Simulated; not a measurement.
# SiGe3Ru2: a closer look at a trial structure

Aim: for this structure of SiGe3Ru2, compute bands, density of states and charges.

Method: DFT PBE, scalar-relativistic, plane waves, PAW.

1 further run of the same task is left out (set aside as unsound or not needed).

### Step 1. The structure to begin with

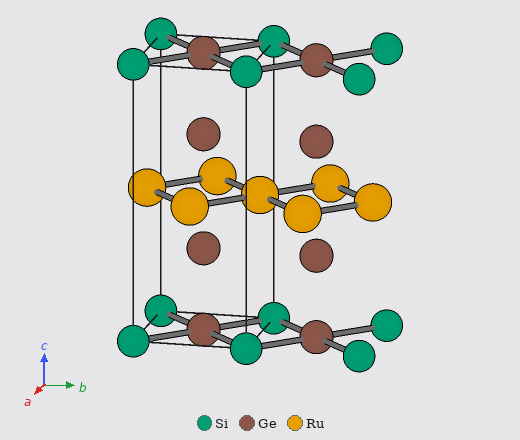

Start, viewed slightly off an axis; silicon teal, germanium brown, ruthenium amber. 1×2×1 cells are drawn. Atoms on the faces are drawn again on the opposite ones.

Structure file:

```
Si Ge Ru
1.0
     3.62934    0.00000    0.00000
     0.00000    3.62934    0.00000
     0.00000    0.00000    8.97691
Si Ge Ru
1 3 2
Direct
  0.00000 0.00000 0.00000
  0.50000 0.50000 0.70589
  0.50000 0.50000 0.29411
  0.50000 0.50000 0.00000
  0.00000 0.50000 0.50000
  0.50000 0.00000 0.50000
```

The cell was relaxed beforehand at this level, from a generated guess; it needn't be the stable form of this composition. At a tolerance of 0.05 Å it has space group P4/mmm (No. 123); it has 19.71 Å³/atom, an uncorrected energy of +0.53 eV/atom over the elements.

### Step 2. Static run: bands, density of states and charges

Contents of input.yaml:

```yaml
crystal:
  lattice:
    - [3.6293367653, 0.0, 0.0]
    - [0.0, 3.6293367653, 0.0]
    - [0.0, 0.0, 8.9769127157]
  atoms:
    - { symbol: Si, position: [0.0, 0.0, 0.0] }
    - { symbol: Ge, position: [0.5, 0.5, 0.7058870956] }
    - { symbol: Ge, position: [0.5, 0.5, 0.2941129044] }
    - { symbol: Ge, position: [0.5, 0.5, 0.0] }
    - { symbol: Ru, position: [0.0, 0.5, 0.5] }
    - { symbol: Ru, position: [0.5, 0.0, 0.5] }
basis:
  ecutwfc: 420
kpoints:
  mp_grid: { grid: [10, 10, 4] }
  band_path:
    path:
      - [[0.0, 0.0, 0.0], [0.0, 0.5, 0.0], [0.5, 0.5, 0.0], [0.0, 0.0, 0.0], [0.0, 0.0, 0.5], [0.0, 0.5, 0.5], [0.5, 0.5, 0.5], [0.0, 0.0, 0.5]]
      - [[0.0, 0.5, 0.0], [0.0, 0.5, 0.5]]
      - [[0.5, 0.5, 0.0], [0.5, 0.5, 0.5]]
    npoints: 14
hamiltonian:
  xc: pbe
scf:
  occupations: { method: gaussian, width: 0.1 }
  n_extra_bands: 15
output:
  forces: true
  stress: true
  eigenvalues: true
  populations: true
  dos: { projected: true, de: 0.02, nscf_kmesh: { grid: [12, 12, 5] } }
  bader: true
  write_density: true
  write_potential: true
  elf: true
  volumetric_format: npy
```

Command:

```bash
$ dft run input.yaml --threads 1 --pin off --max-ram 2560MiB --backend cpu --events-out ev --progress --plain --runs-dir out
```

The log of the run:

```text
Warning: RAYON_NUM_THREADS=1 ignored (pool sized by the plan → 1); use --threads N
scf.n_extra_bands = 15 over 39 filled bands (N_el = 78.0): the run solves 54 bands
Engine: dft, aarch64-unknown-linux-gnu
Pseudopotentials: kind: paw
Pseudopotential: Si, paw, valence charge 4, recommended cutoff 420 eV (normal), Si.paw
Pseudopotential: Ge, paw, valence charge 14, recommended cutoff 420 eV (normal), Ge.paw
Pseudopotential: Ru, paw, valence charge 16, recommended cutoff 420 eV (normal), Ru.paw
Functional definition: PBE
  parameter kappa = 0.804
  parameter beta = 0.06672455060314922
  exchange = pbe_x(kappa = kappa, mu = beta*pi^2/3)
  correlation = pbe_c(beta = beta)
Crystal: 6 atoms, lattice volume = 118.245 Å³
Basis set: ecut = 420 eV, 2319 PW (Γ), exchange–correlation on 50×50×128 points (8 copies of the dense FFT grid, shifted against one another)
Bands: 54, of which v1, the nominal top of the filled ones, is band 39 counted from 1 (38 counted from 0)
Symmetry: 16 space group operations
Space group: P4/mmm (ITA 123), of the structure as read, at distance tolerance 4.9e-5 Å
k-points: 63 of 400
Non-local potential: Si, projectors of the file, l = 0: 2, l = 1: 2, l = 2: 2
Non-local potential: Ge, projectors of the file, l = 0: 2, l = 1: 2, l = 2: 3, l = 3: 1
Non-local potential: Ru, projectors of the file, l = 0: 3, l = 1: 2, l = 2: 2, l = 3: 1
PAW form: soft (Blöchl's): semilocal exchange-correlation on the pseudo side does not see the compensation charge
PAW one-centre angular grid: Si, 110 points (default); XC on 64 Gauss nodes
PAW one-centre angular grid: Ge, 590 points (default); XC on 64 Gauss nodes
PAW one-centre angular grid: Ru, 590 points (default); XC on 64 Gauss nodes
Initial density: superposition of atomic densities (neutral atoms: chi_scale 0, normalization atom), corrected by the library's trained network
Initial wavefunctions: pseudopotential atomic-orbital guess
Functional: x = pbe(κ = 0.804, μ = 0.2195149727645171), c = pbe(β = 0.06672455060314922)
SCF iter   1: F=—  HF=-25275.022712 eV  |F-HF|=—  |Δ(HF+E_count)|=         —  Δρ=8.63e-3  dr2=4.80e-1  ethr=1.77e-3  ⟨swp⟩=5.1  Hψ=12468  notcnv=0  defer=118
preconditioner: auto → LDOS  [metal: Δε(μ)=0.016 eV  Ē_g=18.533 eV  σ=0.100 eV  W_gap=0.09  n_scr=30 (ndim 8)  ℏωp=26.9 eV  f_vac=0.013  D(μ)=5.49/eV (n_scr^D=56)  β→1.0]
SCF iter   2: F=—  HF=-25274.996408 eV  |F-HF|=—  |Δ(HF+E_count)|=   2.63e-2  Δρ=3.42e-3  dr2=2.57e-2  ethr=6.15e-4  ⟨swp⟩=1.6  Hψ=4100  notcnv=0  defer=299
SCF iter   3: F=—  HF=-25274.993746 eV  |F-HF|=—  |Δ(HF+E_count)|=   2.66e-3  Δρ=1.63e-3  dr2=4.28e-3  ethr=3.29e-5  ⟨swp⟩=2.4  Hψ=4809  notcnv=0  defer=299
SCF iter   4: F=—  HF=-25274.992948 eV  |F-HF|=—  |Δ(HF+E_count)|=   7.98e-4  Δρ=2.40e-4  dr2=1.96e-4  ethr=5.49e-6  ⟨swp⟩=2.6  Hψ=4893  notcnv=0  defer=299
SCF iter   5: F=—  HF=-25274.992955 eV  |F-HF|=—  |Δ(HF+E_count)|=   7.12e-6  Δρ=7.55e-5  dr2=9.09e-6  ethr=2.51e-7  ⟨swp⟩=1.1  Hψ=2997  notcnv=0  defer=299
SCF iter   6: F=—  HF=-25274.992925 eV  |F-HF|=—  |Δ(HF+E_count)|=   3.09e-5  Δρ=2.30e-5  dr2=8.80e-7  ethr=1.16e-8  ⟨swp⟩=2.1  Hψ=4969  notcnv=0  defer=299
SCF iter   7: F=-25274.992925 eV  HF=-25274.992925 eV  |F-HF|=9.56e-8  |Δ(HF+E_count)|=   6.55e-8  Δρ=6.42e-6  dr2=8.58e-8  ethr=1.28e-10  ⟨swp⟩=14.0  Hψ=24809  notcnv=0
SCF 1 converged in 7 iterations: F = -25274.992925 eV  dr2 = 8.58e-8
NSCF: frozen V_eff on 129 k-points
NSCF: frozen V_eff on 84 k-points
SCF converged after 7 iterations
Free energy (F): -25274.992925 eV
Harris-Foulkes:  -25274.992925 eV  (|F-HF|=9.56e-8)
Internal energy: -25274.961551 eV  (E = F + TS)
E sigma→0 (E₀):  -25274.977238 eV
Entropy (-TS):   -0.031374 eV (-5.229 meV/atom)
Fermi energy:    11.034888 eV
--- Per-component energies (eV) ---
  E_band       = -799.921252
  E_kinetic    = 1401.048427
  E_local      = -13510.554465  (includes V_loc(G=0)·N_el)
  E_nonlocal   = 1967.500599
  E_hartree    = 5717.604849
  E_xc         = -660.264411
  E_vxc        = -715.108537  (∫ρ·V_xc dr)
  E_paw        = -13490.449128  (= ΣΔE_a)
  E_vpaw       = -1378.005601  (= ΣTr[D̂ρ^β])
  E_aug_tail   = 0.000588  (compensation charges beyond the density's cutoff)
  E_ewald      = -6699.848010
  E_smearing   = -0.031374  (= −TS)
  E_closure    = -0.000000  (closes the sum)
  Σ components = -25274.992925   (vs F -25274.992925, Δ=0.00e0)
--- Forces (eV/Å), atoms counted from 1 ---
  atom   1  Si    -0.00000000     0.00000000     0.00000000
  atom   2  Ge     0.00000000     0.00000000     0.00488504
  atom   3  Ge     0.00000000     0.00000000    -0.00488504
  atom   4  Ge     0.00000000    -0.00000000     0.00000000
  atom   5  Ru     0.00000000    -0.00000000     0.00000000
  atom   6  Ru     0.00000000     0.00000000     0.00000000
  max |Σ_I F_I| component: 6.47e-29 eV/Å
--- Stress (GPa, compression-positive) ---
        0.005415       0.000000       0.000000
        0.000000       0.005415       0.000000
        0.000000       0.000000      -0.024668
  P = ⅓ Tr σ = -0.0046 GPa (-0.046 kbar)
--- Band table (eV; the first three rows and the last of 63) ---
  k-point 0: bands = ["-61.6078", "-61.4053", "-31.9675", "-31.9675", "-31.5641", "-31.3675", "-31.1953", "-31.1953", "-13.5272", "-13.4430", "-13.4430", "-13.4136", "-13.4125", "-13.4049", "-13.4014", "-13.3853", "-13.3852", "-13.3827", "-13.3827", "-13.3783", "-13.3704", "-13.3704", "-13.3317", "-0.9065", "1.2283", "2.0558", "5.6440", "6.3128", "6.3190", "7.3622", "7.3622", "7.6639", "9.1226", "9.5866", "9.5866", "10.4406", "11.0809", "11.0809", "11.0923", "12.5059", "12.9752", "12.9752", "13.3199", "14.2939", "14.7785", "15.2730", "15.2730", "16.4553", "17.9810", "18.0354", "18.5507", "19.8588", "19.8588", "20.6147"]
  k-point 1: bands = ["-61.6078", "-61.4053", "-31.9675", "-31.9675", "-31.5641", "-31.3675", "-31.1953", "-31.1953", "-13.5256", "-13.4419", "-13.4419", "-13.4136", "-13.4118", "-13.4067", "-13.4004", "-13.3876", "-13.3876", "-13.3857", "-13.3849", "-13.3845", "-13.3666", "-13.3666", "-13.3272", "-0.8716", "0.9105", "2.5501", "5.2659", "6.2236", "6.3128", "7.3550", "7.3550", "7.7939", "9.2288", "9.6288", "9.6288", "10.4423", "11.0825", "11.0825", "11.4370", "12.5059", "12.7766", "12.7766", "13.1415", "14.2939", "14.7386", "15.6501", "15.6501", "16.0191", "17.7822", "18.3287", "18.7907", "19.4174", "19.4174", "20.1238"]
  k-point 2: bands = ["-61.6078", "-61.4053", "-31.9675", "-31.9675", "-31.5641", "-31.3675", "-31.1953", "-31.1953", "-13.5239", "-13.4408", "-13.4408", "-13.4135", "-13.4103", "-13.4088", "-13.3998", "-13.3913", "-13.3913", "-13.3899", "-13.3858", "-13.3847", "-13.3641", "-13.3641", "-13.3234", "-0.8328", "0.7011", "3.0217", "4.7976", "6.1877", "6.3128", "7.3479", "7.3479", "7.8716", "9.3112", "9.6728", "9.6728", "10.4440", "11.0844", "11.0844", "12.1103", "12.5059", "12.6051", "12.6051", "12.6094", "14.2939", "14.7007", "15.8605", "16.0629", "16.0629", "17.1725", "18.8422", "18.8422", "18.8825", "19.4119", "19.4852"]
  k-point 62: bands = ["-61.5051", "-61.5051", "-32.1732", "-31.9668", "-31.4621", "-31.4621", "-31.2149", "-31.0438", "-13.5150", "-13.4478", "-13.4478", "-13.4312", "-13.3935", "-13.3928", "-13.3896", "-13.3857", "-13.3846", "-13.3846", "-13.3772", "-13.3766", "-13.3723", "-13.3723", "-13.3138", "1.9958", "3.4554", "3.7143", "5.0447", "6.0724", "6.0724", "6.6361", "6.6361", "7.3814", "7.9904", "7.9904", "8.6222", "9.7521", "10.1848", "10.1848", "10.3300", "10.3300", "11.2262", "11.2848", "11.7944", "12.8941", "13.1970", "13.1970", "15.6975", "16.8404", "16.8404", "17.2013", "17.5840", "20.3105", "20.5361", "20.5361"]
--- Löwdin populations: 6 sites ---
  site symbol       q [e]
     0     Si      3.9240
     1     Ge     14.0114
     2     Ge     14.0114
     3     Ge     14.0122
     4     Ru     15.8973
     5     Ru     15.8973
  spilling = 0.003158 (of n_electrons = 78.000000)
--- Bader charges: 6 sites ---
  site symbol  charge [e]  shift [e]
     0     Si      0.0676     0.0036
     1     Ge      0.1888     0.0008
     2     Ge      0.1887     0.0008
     3     Ge     -0.0599     0.0036
     4     Ru     -0.1926     0.0008
     5     Ru     -0.1926     0.0008
  estimated error of the sums over rays = 4.2e-4 e
```

Wall time 2.2 min (1 thread of Arm Neoverse V1, shared host); peak memory 0.73 GiB.

Site by site:

```
atom  Löwdin electrons  Bader charge (e)  Bader volume (Å³)
 Si1              3.92             +0.07               22.1
 Ge2             14.01             +0.19               20.9
 Ge3             14.01             +0.19               20.9
 Ge4             14.01             -0.06               18.8
 Ru5             15.90             -0.19               17.8
 Ru6             15.90             -0.19               17.8
```

The Löwdin counts miss 0.25 of the 78 electrons, which the atomic orbitals do not span, so they are no charges.

From bands.tsv, the levels nearest the Fermi level at the path's corners, in eV from the Fermi level:

```tsv
point	band 36	band 37	band 38	band 39	band 40	band 41	band 42	band 43
Γ	-0.59	0.05	0.05	0.06	1.47	1.94	1.94	2.29
X	-1.28	-1.07	-0.97	-0.77	0.65	1.03	1.31	1.72
M	-1.33	-1.33	-0.85	-0.85	0.19	0.35	0.70	0.76
Γ	-0.59	0.05	0.05	0.06	1.47	1.94	1.94	2.29
Z	-0.59	0.05	0.05	1.07	1.47	1.57	1.57	1.57
R	-1.60	-1.28	-1.01	-0.29	-0.19	0.26	1.14	1.72
A	-1.28	-0.85	-0.85	-0.70	-0.70	0.19	0.25	0.76
Z	-0.59	0.05	0.05	1.07	1.47	1.57	1.57	1.57
X	-1.28	-1.07	-0.97	-0.77	0.65	1.03	1.31	1.72
R	-1.60	-1.28	-1.01	-0.29	-0.19	0.26	1.14	1.72
M	-1.33	-1.33	-0.85	-0.85	0.19	0.35	0.70	0.76
A	-1.28	-0.85	-0.85	-0.70	-0.70	0.19	0.25	0.76
```

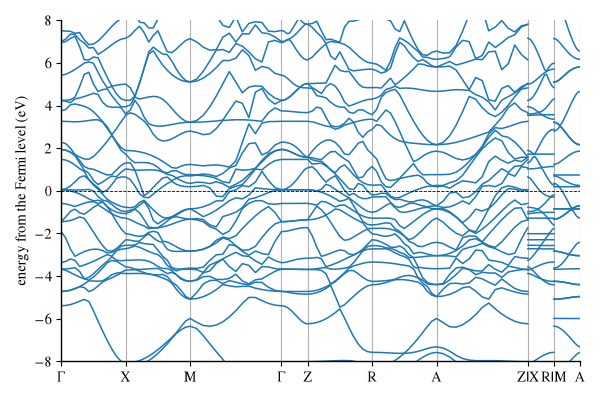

Bands along the path. Deeper bands lie below the window drawn.

Counts of states by energy window (eV from the Fermi level), total and by projection:

```csv
from,to,total,Si 3p,Ge 4s,Ge 4p,Ru 4d
-8,-7,1.22,0.07,0.49,0.25,0.14
-7,-6,0.84,0.07,0.17,0.24,0.03
-6,-5,0.78,0.06,0.09,0.25,0.25
-5,-4,3.80,0.25,0.13,1.06,2.01
-4,-3,5.44,0.24,0.14,1.45,3.25
-3,-2,5.29,0.30,0.14,1.34,3.23
-2,-1,4.13,0.40,0.18,1.14,2.21
-1,0,5.27,0.72,0.29,0.87,3.14
0,1,4.65,0.54,0.21,1.06,2.53
1,2,3.20,0.63,0.14,1.25,0.80
2,3,2.65,0.36,0.17,1.25,0.55
3,4,2.98,0.29,0.20,1.48,0.64
4,5,2.58,0.26,0.18,1.24,0.21
5,6,2.18,0.21,0.11,0.83,0.12
```

Below -8 eV lie 51 or so more states.

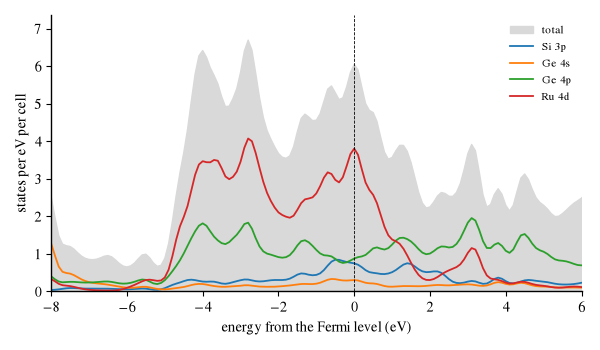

Total and projected density of states, smoothed over about 0.40 eV.

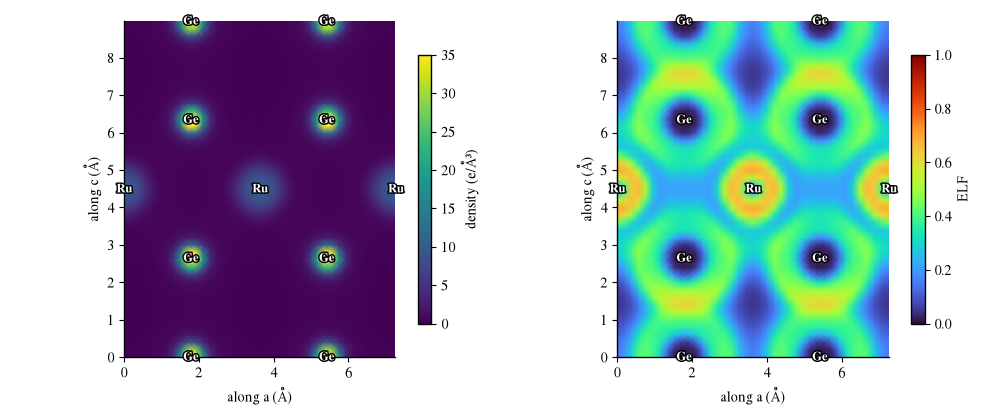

Density (left) and ELF (right) in a lattice plane of the grid's cell (edges 3.63 and 8.98 Å, at 0.500 of the third edge), which holds Ge and Ru. Only atoms in the plane are labelled; the density scale stops at 35.00 e/Å³. Both are smooth fields of the valence electrons: close to the nuclei they are not physical.

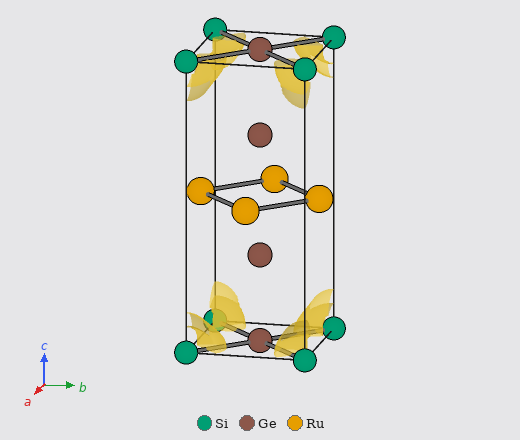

Surface of ELF = 0.72, drawn in one cell.

Maxima of ELF outside the ion cores: 0.83 on the Si–Ge line, 1.0 Å from Si; 0.78 beside Si, off the lines to its neighbours, 1.0 Å from Si; 0.62 on the Ge–Ge line, 1.3 Å from Ge.

### Step 3. Changing settings: xc rpbe, hubbard.sites [{species: Ru, l: d, u_eff: 3.0}], hubbard.double_counting amf, ecutwfc left out

Contents of input.yaml:

```yaml
crystal:
  lattice:
    - [3.6293367653, 0.0, 0.0]
    - [0.0, 3.6293367653, 0.0]
    - [0.0, 0.0, 8.9769127157]
  atoms:
    - { symbol: Si, position: [0.0, 0.0, 0.0] }
    - { symbol: Ge, position: [0.5, 0.5, 0.7058870956] }
    - { symbol: Ge, position: [0.5, 0.5, 0.2941129044] }
    - { symbol: Ge, position: [0.5, 0.5, 0.0] }
    - { symbol: Ru, position: [0.0, 0.5, 0.5] }
    - { symbol: Ru, position: [0.5, 0.0, 0.5] }
kpoints:
  mp_grid: { grid: [10, 10, 4] }
hamiltonian:
  xc: rpbe
  hubbard: { sites: [{ species: Ru, l: d, u_eff: 3.0 }], double_counting: amf }
scf:
  occupations: { method: gaussian, width: 0.1 }
output:
  forces: true
  eigenvalues: true
  stress: true
```

Command:

```bash
$ dft run input.yaml --threads 1 --pin off --max-ram 2560MiB --backend cpu --events-out ev --progress --plain --runs-dir out
```

The log of the run, shortened:

```text
Warning: RAYON_NUM_THREADS=1 ignored (pool sized by the plan → 1); use --threads N
Si: projections on atomic orbitals take those of the free atom [Ne] 3s2 3p2, of charge +0.00 (hamiltonian.pseudopotentials.projection_atoms); the dataset's partial waves leave at most 6.1e-8 of an orbital's norm unspanned inside its sphere
Ge: projections on atomic orbitals take those of the free atom [Ar] 3d10 4s2 4p2, of charge +0.00 (hamiltonian.pseudopotentials.projection_atoms); the dataset's partial waves leave at most 1.2e-6 of an orbital's norm unspanned inside its sphere
Ru: projections on atomic orbitals take those of the free atom [Ar 3d10] 4s2 4p6 4d7 5s1, of charge +0.00 (hamiltonian.pseudopotentials.projection_atoms); the dataset's partial waves leave at most 8.1e-6 of an orbital's norm unspanned inside its sphere
[...]
[... 1 set-up line as earlier in the session ...]
[...]
SCF converged after 12 iterations
Free energy (F): -25309.936497 eV
[...]
E sigma→0 (E₀):  -25309.923528 eV
Entropy (-TS):   -0.025938 eV (-4.323 meV/atom)
Fermi energy:    11.163499 eV
[...]
DFT+U double counting: amf (around mean field; hamiltonian.hubbard.double_counting)
--- Forces (eV/Å), atoms counted from 1 ---
  atom   1  Si    -0.00000000     0.00000000     0.00000000
  atom   2  Ge     0.00000000     0.00000000     0.13881023
  atom   3  Ge     0.00000000     0.00000000    -0.13881023
  atom   4  Ge     0.00000000     0.00000000     0.00000000
  atom   5  Ru     0.00000000    -0.00000000     0.00000000
  atom   6  Ru     0.00000000     0.00000000     0.00000000
[...]
--- Stress (GPa, compression-positive) ---
        2.337965       0.000000       0.000000
        0.000000       2.337965       0.000000
        0.000000       0.000000       1.948003
  P = ⅓ Tr σ = 2.2080 GPa (22.080 kbar)
--- Band table (eV; the first three rows and the last of 63) ---
[...]
Occupation matrices written to <dir>
```

It took 40 s on 1 thread of Arm Neoverse V1, shared host; peak memory 0.75 GiB.

```
    run     ending   energy change  pressure (GPa)  gap (eV)  force (eV/Å)  cycles     time
 step 2  converged               -             0.0      0.00          0.00       7  2.2 min
variant  converged  not comparable             2.2      0.00          0.14      12     40 s
```

Total energies don't compare across a change of functional; the pressure goes from 0.0 to 2.2 GPa and the largest force goes from 0.00 to 0.14 eV/Å. The Hubbard U changed too.

### Step 4. Summary of results

| quantity | value |
| --- | --- |
| gap | none (metal) |
| states at the Fermi level | 6.60 per eV per cell |
| Bader charges | Si +0.07, Ge -0.06 to +0.19, Ru -0.19 e |

In words: There is no gap at this level. Of the projected weight within 0.25 eV of the Fermi level, the largest part is Ru 4d (63 %) and Ge 4p (15 %). Charge transfer between the atoms is small (Bader charges up to 0.2 e).
